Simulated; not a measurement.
**Ta(100) / 1 layer NaF / Ta(100): current against voltage**

How much leaks through the barrier in Ta(100) / 1 layer NaF / Ta(100)?

Program: an electronic-structure code. Level of theory: plane-wave DFT, PBE+D3(BJ), PAW files; relaxation of a short slab with its lowest layers held; PAW set soft_1, in the first sound run; inputs show where later runs differ. Results are calculated unless marked as measured.

## Step 1: The structure

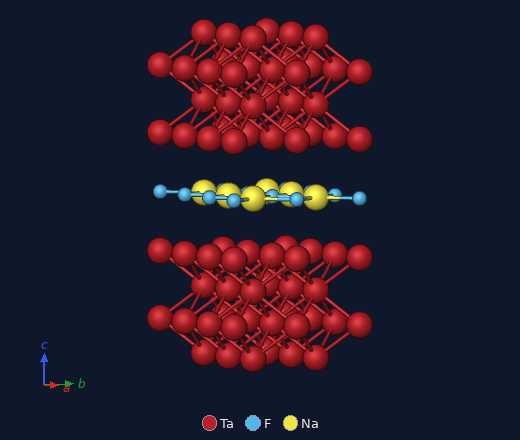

Start, viewed from the side, with the c axis up; tantalum red, fluorine blue, sodium yellow. 3×2×1 cells are drawn. Some periodic images of atoms are drawn too.

The cell holds 10 atoms: 8 Ta, 1 F and 1 Na. Its edges and angles: a = 3.303 Å, b = 3.303 Å, c = 30.708 Å, α = 90.0°, β = 90.0°, γ = 90.0°. It derives from NaF and Ta. Vacuum lies along c.

## Step 2: Relaxing the junction's middle

The distances at the junction aren't known in advance. A short slab of four layers a side finds them cheaply; its lowest layers are held. D3(BJ) dispersion is added in case the barrier binds weakly; it also acts between the metal's atoms, where it tends to overbind.

input.yaml reads:

```yaml
crystal:
  lattice:
    - [3.30256, 0.0, 0.0]
    - [0.0, 3.30256, 0.0]
    - [0.0, 0.0, 30.70768]
  atoms:
    - { symbol: Ta, position: [0.5, 0.5, 0.1953908599] }
    - { symbol: Ta, position: [0.0, 0.0, 0.2491650297] }
    - { symbol: Ta, position: [0.5, 0.5, 0.3029391996] }
    - { symbol: Ta, position: [0.0, 0.0, 0.3567133694] }
    - { symbol: F, position: [0.0, 0.0, 0.451152285] }
    - { symbol: Na, position: [0.5, 0.5, 0.451152285] }
    - { symbol: Ta, position: [0.0, 0.0, 0.5455912006] }
    - { symbol: Ta, position: [0.5, 0.5, 0.5993653705] }
    - { symbol: Ta, position: [0.0, 0.0, 0.6531395403] }
    - { symbol: Ta, position: [0.5, 0.5, 0.7069137102] }
kpoints:
  mp_grid: { grid: [8, 8, 1] }
hamiltonian:
  xc: pbe
  dispersion: d3bj
  pseudopotentials: { kind: paw, paw: { folder: soft_1 } }
scf:
  occupations: { method: fermi_dirac, width: 0.1 }
relax:
  f_tol: 0.03
  max_steps: 80
  constraints: [{ sites: [0, 1] }]
output:
  write_potential: true
  write_density: true
  volumetric_format: npy
```

Run with:

```bash
$ dft run input.yaml --threads 4 --pin off --max-ram 15360MiB --backend cpu --events-out ev --progress --plain --runs-dir out
```

Numbers of over 12 decimals in the logs are rounded to 6 here.

The program printed:

```text
Warning: crystal.symmetry: narrowed to the stabiliser of the relax constraints — unitary ops 16 → 8; lowered at sites 0, 1, 8, 9 (the operations that carried what is held of a site onto what its image site leaves free; the constrained walk keeps no symmetry that its constraints do not admit)
Engine: dft, aarch64-unknown-linux-gnu
Pseudopotentials: kind: paw
Pseudopotential: Ta, paw, valence charge 13, recommended cutoff 420 eV (normal), soft_1/Ta.paw
Pseudopotential: F, paw, valence charge 7, recommended cutoff 420 eV (normal), soft_1/F.paw
Pseudopotential: Na, paw, valence charge 9, recommended cutoff 420 eV (normal), soft_1/Na.paw
Functional definition: PBE
  parameter kappa = 0.804
  parameter beta = 0.066725
  exchange = pbe_x(kappa = kappa, mu = beta*pi^2/3)
  correlation = pbe_c(beta = beta)
Crystal: 10 atoms, lattice volume = 334.926 Å³
Basis set: ecut = 420 eV, 6623 PW (Γ), exchange–correlation on 48×48×432 points (8 copies of the dense FFT grid, shifted against one another)
Bands: 72, of which v1, the nominal top of the filled ones, is band 60 counted from 1 (59 counted from 0)
Symmetry: 8 space group operations
k-points: 15 of 64
Non-local potential: Ta, projectors of the file, l = 0: 3, l = 1: 2, l = 2: 2, l = 3: 1
Non-local potential: F, projectors of the file, l = 0: 2, l = 1: 2, l = 2: 1
Non-local potential: Na, projectors of the file, l = 0: 3, l = 1: 2, l = 2: 1
PAW form: soft (Blöchl's): semilocal exchange-correlation on the pseudo side does not see the compensation charge
PAW one-centre angular grid: Ta, 590 points (default); XC on 64 Gauss nodes
PAW one-centre angular grid: F, 110 points (default); XC on 64 Gauss nodes
PAW one-centre angular grid: Na, 110 points (default); XC on 64 Gauss nodes
Initial density: superposition of atomic densities (neutral atoms: chi_scale 0, normalization atom)
Initial wavefunctions: pseudopotential atomic-orbital guess
Functional: x = pbe(κ = 0.804, μ = 0.219515), c = pbe(β = 0.066725)
SCF iter   1: F=—  HF=-81768.775509 eV  |F-HF|=—  |Δ(HF+E_count)|=         —  Δρ=6.05e-2  dr2=8.28e1  ethr=3.10e-3  ⟨swp⟩=9.1  Hψ=4767  notcnv=0
preconditioner: auto → LDOS  [metal: Δε(μ)=0.007 eV  Ē_g=4.832 eV  σ=0.100 eV  W_gap=0.02  n_scr=74 (ndim 8)  ℏωp=13.8 eV  f_vac=0.364  D(μ)=7.45/eV (n_scr^D=46)  β→1.0]
SCF iter   2: F=—  HF=-81772.131707 eV  |F-HF|=—  |Δ(HF+E_count)|=    3.36e0  Δρ=8.97e-2  dr2=4.72e2  ethr=3.10e-3  ⟨swp⟩=12.1  Hψ=5738  notcnv=0  defer=3  recentre
SCF iter   3: F=—  HF=-81761.832712 eV  |F-HF|=—  |Δ(HF+E_count)|=    1.03e1  Δρ=2.85e-2  dr2=2.44e1  ethr=3.10e-3  ⟨swp⟩=8.3  Hψ=4274  notcnv=0  defer=4
SCF iter   4: F=—  HF=-81760.101217 eV  |F-HF|=—  |Δ(HF+E_count)|=    1.73e0  Δρ=8.10e-3  dr2=2.22e-1  ethr=3.10e-3  ⟨swp⟩=4.6  Hψ=1941  notcnv=0
SCF iter   5: F=—  HF=-81760.055683 eV  |F-HF|=—  |Δ(HF+E_count)|=   4.55e-2  Δρ=2.46e-3  dr2=7.46e-2  ethr=1.85e-4  ⟨swp⟩=2.3  Hψ=1755  notcnv=0  defer=1
SCF iter   6: F=—  HF=-81760.058487 eV  |F-HF|=—  |Δ(HF+E_count)|=   2.80e-3  Δρ=1.40e-3  dr2=1.69e-2  ethr=6.22e-5  ⟨swp⟩=2.1  Hψ=1413  notcnv=0
SCF iter   7: F=—  HF=-81760.057290 eV  |F-HF|=—  |Δ(HF+E_count)|=   1.20e-3  Δρ=3.30e-4  dr2=5.23e-3  ethr=1.41e-5  ⟨swp⟩=2.0  Hψ=1383  notcnv=0
SCF iter   8: F=—  HF=-81760.057099 eV  |F-HF|=—  |Δ(HF+E_count)|=   1.90e-4  Δρ=1.05e-4  dr2=5.20e-4  ethr=4.36e-6  ⟨swp⟩=2.0  Hψ=1334  notcnv=0
SCF iter   9: F=—  HF=-81760.057137 eV  |F-HF|=—  |Δ(HF+E_count)|=   3.75e-5  Δρ=7.02e-5  dr2=1.72e-4  ethr=4.33e-7  ⟨swp⟩=2.3  Hψ=1478  notcnv=0
SCF iter  10: F=—  HF=-81760.057133 eV  |F-HF|=—  |Δ(HF+E_count)|=   4.29e-6  Δρ=3.03e-5  dr2=4.97e-5  ethr=1.43e-7  ⟨swp⟩=1.5  Hψ=1153  notcnv=0
SCF iter  11: F=-81760.057131 eV  HF=-81760.057131 eV  |F-HF|=3.67e-7  |Δ(HF+E_count)|=   1.46e-6  Δρ=5.57e-6  dr2=4.32e-7  ethr=1.87e-8  ⟨swp⟩=14.3  Hψ=9815  notcnv=0
SCF 1 converged in 11 iterations: F = -81760.057131 eV  dr2 = 4.32e-7
  greatest PAW one-centre occupation: 0.999 electrons in one spin orbital (limit 2), on the Na atom at site 5 (counted from 0), in its partial waves of l = 0
relax step   1: F+E_penalty+E_count = -81760.05713083 eV  Δ(F+E_penalty+E_count) = +0.000e0 eV  max|allowed force component| = 9.367e-1 eV/Å  Δτ_max = 0.0000 Å  (11 SCF iters, dr2 threshold 2.25e-5 eV, accepted)
Initial density: handed on by an earlier stage of this run
Initial wavefunctions: those handed on with the density
SCF iter   1: F=—  HF=-81760.329619 eV  |F-HF|=—  |Δ(HF+E_count)|=         —  Δρ=1.22e-2  dr2=7.55e0  ethr=3.10e-3  ⟨swp⟩=7.3  Hψ=2703  notcnv=0
preconditioner: auto → LDOS  [metal: Δε(μ)=0.035 eV  Ē_g=3.886 eV  σ=0.100 eV  W_gap=0.09  n_scr=74 (ndim 8)  ℏωp=13.8 eV  f_vac=0.372  D(μ)=9.32/eV (n_scr^D=64)  β→1.0]
SCF iter   2: F=—  HF=-81760.191058 eV  |F-HF|=—  |Δ(HF+E_count)|=   1.39e-1  Δρ=5.35e-3  dr2=2.99e-1  ethr=3.10e-3  ⟨swp⟩=2.3  Hψ=1347  notcnv=0  defer=1
SCF iter   3: F=—  HF=-81760.162759 eV  |F-HF|=—  |Δ(HF+E_count)|=   2.83e-2  Δρ=1.69e-3  dr2=4.15e-2  ethr=2.50e-4  ⟨swp⟩=2.0  Hψ=1574  notcnv=0
SCF iter   4: F=—  HF=-81760.159782 eV  |F-HF|=—  |Δ(HF+E_count)|=   2.98e-3  Δρ=4.51e-4  dr2=1.43e-3  ethr=3.46e-5  ⟨swp⟩=2.0  Hψ=1419  notcnv=0
SCF iter   5: F=—  HF=-81760.159727 eV  |F-HF|=—  |Δ(HF+E_count)|=   5.55e-5  Δρ=1.59e-4  dr2=1.10e-4  ethr=1.19e-6  ⟨swp⟩=2.1  Hψ=1572  notcnv=0
SCF iter   6: F=-81760.159724 eV  HF=-81760.159731 eV  |F-HF|=6.29e-6  |Δ(HF+E_count)|=   3.82e-6  Δρ=5.52e-5  dr2=1.32e-5  ethr=4.57e-8  ⟨swp⟩=11.9  Hψ=10629  notcnv=0
SCF 2 converged in 6 iterations: F = -81760.159724 eV  dr2 = 1.32e-5
relax step   2: F+E_penalty+E_count = -81760.15972447 eV  Δ(F+E_penalty+E_count) = -1.026e-1 eV  max|allowed force component| = 9.306e-1 eV/Å  Δτ_max = 0.1981 Å  (6 SCF iters, dr2 threshold 5.48e-5 eV, accepted)
SCF iter   1: F=—  HF=-81760.461898 eV  |F-HF|=—  |Δ(HF+E_count)|=         —  Δρ=1.22e-2  dr2=6.58e0  ethr=3.10e-3  ⟨swp⟩=5.7  Hψ=2488  notcnv=0
preconditioner: auto → LDOS  [metal: Δε(μ)=0.018 eV  Ē_g=3.903 eV  σ=0.100 eV  W_gap=0.04  n_scr=74 (ndim 8)  ℏωp=13.8 eV  f_vac=0.377  D(μ)=9.91/eV (n_scr^D=74)  β→1.0]
SCF iter   2: F=—  HF=-81760.300510 eV  |F-HF|=—  |Δ(HF+E_count)|=   1.61e-1  Δρ=4.30e-3  dr2=3.76e-1  ethr=3.10e-3  ⟨swp⟩=2.1  Hψ=1280  notcnv=0
SCF iter   3: F=—  HF=-81760.285907 eV  |F-HF|=—  |Δ(HF+E_count)|=   1.46e-2  Δρ=2.16e-3  dr2=8.50e-2  ethr=3.13e-4  ⟨swp⟩=2.1  Hψ=1687  notcnv=0
SCF iter   4: F=—  HF=-81760.280135 eV  |F-HF|=—  |Δ(HF+E_count)|=   5.77e-3  Δρ=4.48e-4  dr2=1.81e-3  ethr=7.08e-5  ⟨swp⟩=2.1  Hψ=1396  notcnv=0
SCF iter   5: F=—  HF=-81760.280342 eV  |F-HF|=—  |Δ(HF+E_count)|=   2.06e-4  Δρ=1.78e-4  dr2=4.00e-4  ethr=1.51e-6  ⟨swp⟩=2.1  Hψ=1492  notcnv=0
SCF iter   6: F=-81760.280299 eV  HF=-81760.280328 eV  |F-HF|=2.84e-5  |Δ(HF+E_count)|=   1.37e-5  Δρ=9.23e-5  dr2=4.57e-5  ethr=4.51e-8  ⟨swp⟩=12.4  Hψ=10863  notcnv=0
SCF 3 converged in 6 iterations: F = -81760.280299 eV  dr2 = 4.57e-5
relax step   3: F+E_penalty+E_count = -81760.28029949 eV  Δ(F+E_penalty+E_count) = -1.206e-1 eV  max|allowed force component| = 3.808e-1 eV/Å  Δτ_max = 0.1942 Å  (6 SCF iters, dr2 threshold 5.41e-5 eV, accepted)
[...]
relax step   4: F+E_penalty+E_count = -81760.40720386 eV  Δ(F+E_penalty+E_count) = -1.269e-1 eV  max|allowed force component| = 5.529e-1 eV/Å  Δτ_max = 0.1948 Å  (6 SCF iters, dr2 threshold 2.43e-5 eV, accepted)
[...]
relax step   5: F+E_penalty+E_count = -81760.62806857 eV  Δ(F+E_penalty+E_count) = -2.209e-1 eV  max|allowed force component| = 5.555e-1 eV/Å  Δτ_max = 0.1941 Å  (7 SCF iters, dr2 threshold 5.12e-5 eV, accepted)
[...]
relax step   6: F+E_penalty+E_count = -81760.73405104 eV  Δ(F+E_penalty+E_count) = -1.060e-1 eV  max|allowed force component| = 5.147e-1 eV/Å  Δτ_max = 0.1949 Å  (6 SCF iters, dr2 threshold 1.00e-4 eV, accepted)
[...]
relax step   7: F+E_penalty+E_count = -81760.75899778 eV  Δ(F+E_penalty+E_count) = -2.495e-2 eV  max|allowed force component| = 2.496e-1 eV/Å  Δτ_max = 0.1773 Å  (5 SCF iters, dr2 threshold 1.00e-4 eV, accepted)
[...]
relax step   8: F+E_penalty+E_count = -81760.76905564 eV  Δ(F+E_penalty+E_count) = -1.006e-2 eV  max|allowed force component| = 2.772e-2 eV/Å  Δτ_max = 0.0472 Å  (5 SCF iters, dr2 threshold 1.47e-5 eV, accepted)
iter 1 solved again at ethr=3.58e-9 eV; its pass at ethr=3.10e-3 eV (dr2=4.30e-6 eV) is discarded
SCF iter   1: F=—  HF=-81760.769276 eV  |F-HF|=—  |Δ(HF+E_count)|=         —  Δρ=2.47e-5  dr2=4.29e-6  ethr=3.58e-9  ⟨swp⟩=1.0  Hψ=2610  notcnv=0
preconditioner: auto → LDOS  [metal: Δε(μ)=0.008 eV  Ē_g=4.148 eV  σ=0.100 eV  W_gap=0.02  n_scr=74 (ndim 8)  ℏωp=13.8 eV  f_vac=0.389  D(μ)=9.69/eV (n_scr^D=74)  β→1.0]
SCF iter   2: F=—  HF=-81760.769058 eV  |F-HF|=—  |Δ(HF+E_count)|=   2.18e-4  Δρ=1.47e-5  dr2=1.14e-6  ethr=3.58e-9  ⟨swp⟩=2.1  Hψ=1969  notcnv=0
SCF iter   3: F=—  HF=-81760.769058 eV  |F-HF|=—  |Δ(HF+E_count)|=   4.41e-8  Δρ=4.79e-6  dr2=1.77e-7  ethr=9.46e-10  ⟨swp⟩=2.0  Hψ=1854  notcnv=0
SCF iter   4: F=-81760.769058 eV  HF=-81760.769058 eV  |F-HF|=8.99e-9  |Δ(HF+E_count)|=   1.43e-8  Δρ=1.48e-6  dr2=1.71e-8  ethr=8.33e-11  ⟨swp⟩=11.2  Hψ=7987  notcnv=0
SCF 9 converged in 4 iterations: F = -81760.769058 eV  dr2 = 1.71e-8
relax step   9: F+E_penalty+E_count = -81760.76905839 eV  Δ(F+E_penalty+E_count) = -2.745e-6 eV  max|allowed force component| = 2.776e-2 eV/Å  Δτ_max = 0.0000 Å  (4 SCF iters, accepted)
NSCF: frozen V_eff on 15 k-points
the band table was solved once a step of the walk had ended and its energy, with any forces and stress, was formed, with the checks that follow a solve (5019 applications of the Hamiltonian). They found nothing against the state; the energy, forces and stress were not computed again (output.eigenvalues in the input reference)
WARN: The output density's exchange-correlation potential varies sharply where the density is thin. Do not read a vacuum level from v_tot or v_xc, or from such a field of the output density. On a cell that repeats whose density bears no net charge and no dipole along the vacuum's axis use v_es (v_loc + v_h of the components); under efield.dipole_correction with no amplitude use v_es + v_field, which holds any externa [...]
SCF converged after 4 iterations
Free energy (F): -81760.769058 eV
Harris-Foulkes:  -81760.769058 eV  (|F-HF|=8.99e-9)
Internal energy: -81760.444788 eV  (E = F + TS)
E sigma→0 (E₀):  -81760.606923 eV
Entropy (-TS):   -0.324270 eV (-32.427 meV/atom)
Fermi energy:    6.906250 eV
--- Per-component energies (eV) ---
  E_band       = -2332.920126
  E_kinetic    = 3447.416064
  E_local      = -121515.472485  (includes V_loc(G=0)·N_el)
  E_nonlocal   = 277.640190
  E_hartree    = 59228.620668
  E_xc         = -2676.297382
  E_vxc        = -2004.963043  (∫ρ·V_xc dr)
  E_paw        = -66934.495937  (= ΣΔE_a)
  E_vpaw       = -994.799653  (= ΣTr[D̂ρ^β])
  E_aug_tail   = 0.001441  (compensation charges beyond the density's cutoff)
  E_ewald      = 46416.275702
  E_disp       = -4.133050  (pairwise vdW)
  E_smearing   = -0.324270  (= −TS)
  E_closure    = -0.000000  (closes the sum)
  Σ components = -81760.769058   (vs F -81760.769058, Δ=0.00e0)
--- Forces (eV/Å), atoms counted from 1 ---
  atom   1  Ta     0.00000000     0.00000000     0.79437734
  atom   2  Ta    -0.00000000     0.00000000    -0.79532527
  atom   3  Ta     0.00000000    -0.00000000     0.01198693
  atom   4  Ta    -0.00000000    -0.00000000    -0.00603811
  atom   5  F      0.00000000     0.00000000     0.02085272
  atom   6  Na    -0.00000000     0.00000000    -0.00470182
  atom   7  Ta    -0.00000000     0.00000000    -0.02776428
  atom   8  Ta     0.00000000     0.00000000     0.00561759
  atom   9  Ta    -0.00000000     0.00000000    -0.00024644
  atom  10  Ta     0.00000000     0.00000000     0.00128107
  max |Σ_I F_I| component: 3.97e-5 eV/Å
--- Band table (eV; the first three rows and the last of 15) ---
  k-point 0: bands = [... 56 lower, 7.0968, 7.2712, 7.2712, 7.3775, 7.4094, 7.4287, 7.4287, 7.5274, ... 8 higher]
  k-point 1: bands = [... 56 lower, 6.7812, 6.8092, 6.9141, 6.9232, 6.9991, 7.5512, 7.5830, 7.6931, ... 8 higher]
  k-point 2: bands = [... 56 lower, 6.1339, 6.2239, 6.4939, 6.9232, 7.0308, 7.3433, 7.4049, 7.5032, ... 8 higher]
  k-point 14: bands = [... 56 lower, 6.2067, 6.2067, 6.3206, 6.3206, 8.3876, 8.3876, 8.7573, 8.7573, ... 8 higher]
--- Relaxed structure (9 steps of the walk, 9 accepted, 0 SCFs on fresh bases) ---
  F+E_penalty+E_count = -81760.76905839 eV   max|allowed force component| = 2.776e-2 eV/Å
  atoms:
    - { symbol: Ta, position: [0.500000, 0.500000, 0.195391] }
    - { symbol: Ta, position: [0.0, 0.0, 0.24916502972] }
    - { symbol: Ta, position: [0.500000, 0.500000, 0.302765] }
    - { symbol: Ta, position: [-9.761787484949857e-18, 0, 0.351310] }
    - { symbol: F, position: [2.0003763787833916e-17, 0, 0.462225] }
    - { symbol: Na, position: [0.500000, 0.500000, 0.441934] }
    - { symbol: Ta, position: [-2.6803143711721468e-17, 0, 0.530754] }
    - { symbol: Ta, position: [0.500000, 0.500000, 0.580139] }
    - { symbol: Ta, position: [-3.32344953698712e-17, 0, 0.634743] }
    - { symbol: Ta, position: [0.500000, 0.500000, 0.683556] }
```

Run time: 62 s. Hardware: 4 threads of Arm Neoverse V2, shared host; peak memory 0.92 GiB.

Step by step:

| step | energy less that of the first step (eV) | largest force component (eV/Å) |
| --- | --- | --- |
| 1 | 0.0000 | 0.9367 |
| 2 | -0.1026 | 0.9306 |
| 3 | -0.2232 | 0.3808 |
| 4 | -0.3501 | 0.5529 |
| 5 | -0.5709 | 0.5555 |
| 6 | -0.6769 | 0.5147 |
| 7 | -0.7019 | 0.2496 |
| 8 | -0.7119 | 0.0277 |
| 9 | -0.7119 | 0.0278 |

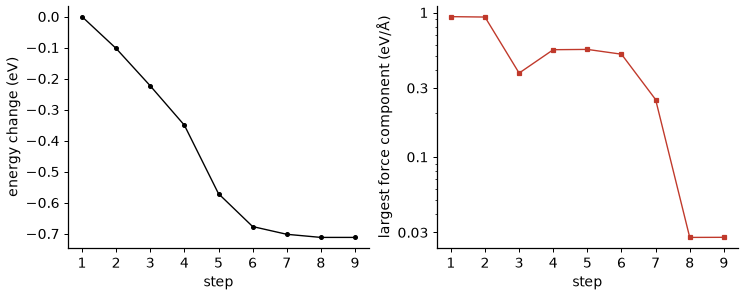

Energy and largest force along the relaxation.

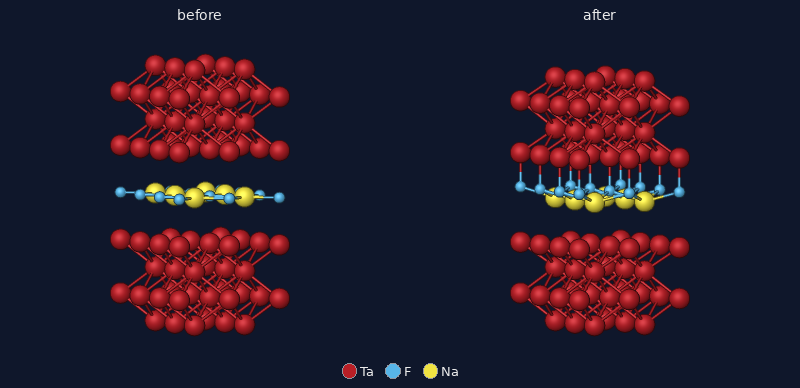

Before and after, at one scale.

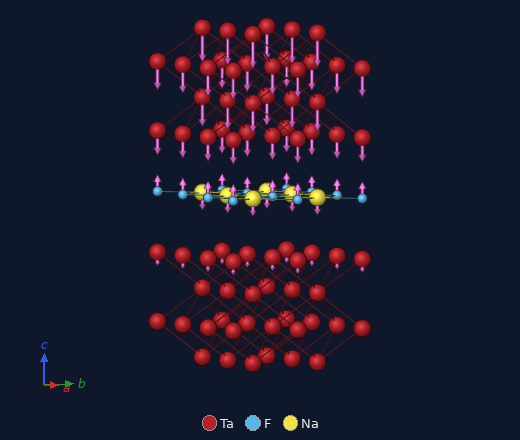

Displacements in the relaxation, exaggerated; the longest in the cell stands for 0.72 Å. 3×2×1 cells are drawn. Some periodic images of atoms are drawn too.

The atoms that moved most (Å):

| atom | dx | dy | dz | length |
| --- | --- | --- | --- | --- |
| Ta10 | 0.000 | 0.000 | -0.717 | 0.717 |
| Ta8 | 0.000 | 0.000 | -0.590 | 0.590 |
| Ta9 | 0.000 | 0.000 | -0.565 | 0.565 |
| Ta7 | 0.000 | 0.000 | -0.456 | 0.456 |
| F5 | 0.000 | 0.000 | 0.340 | 0.340 |
| Na6 | 0.000 | 0.000 | -0.283 | 0.283 |
| Ta4 | 0.000 | 0.000 | -0.166 | 0.166 |
| Ta3 | 0.000 | 0.000 | -0.005 | 0.005 |

The relaxed structure:

```cif
data_structure
_symmetry_space_group_name_H-M 'P 1'
_symmetry_Int_Tables_number 1
_cell_length_a 3.3026
_cell_length_b 3.3026
_cell_length_c 30.7077
_cell_angle_alpha 90.000
_cell_angle_beta 90.000
_cell_angle_gamma 90.000
_cell_volume 334.93
loop_
_atom_site_label
_atom_site_type_symbol
_atom_site_fract_x
_atom_site_fract_y
_atom_site_fract_z
_atom_site_occupancy
Ta1 Ta 0.50000 0.50000 0.19539 1
Ta2 Ta 0.00000 0.00000 0.24917 1
Ta3 Ta 0.50000 0.50000 0.30276 1
Ta4 Ta 0.00000 0.00000 0.35131 1
F5 F 0.00000 0.00000 0.46223 1
Na6 Na 0.50000 0.50000 0.44193 1
Ta7 Ta 0.00000 0.00000 0.53075 1
Ta8 Ta 0.50000 0.50000 0.58014 1
Ta9 Ta 0.00000 0.00000 0.63474 1
Ta10 Ta 0.50000 0.50000 0.68356 1
```

This step gave:

| Property | Result |
| --- | --- |
| free energy | -81760.7691 eV |
| energy at zero smearing | -81760.6069 eV |
| Fermi energy | 6.906 eV |

One spacing between layers goes from 2.90 Å at the start to 2.10 Å. The largest force component on a free atom ends at 0.028 eV/Å, under the tolerance of 0.03, after 9 steps.

(Continued in part 2 of 2.)

[Logs are printed without paths, hosts, clocks, repeated set-up lines and the standing remarks that a program may print on its own settings, such as how far it seeks lower states.]

[Hosts, paths, dates, database ids (printed as entryN), source tags and the programs' standing remarks are cut or masked in the printed files.]
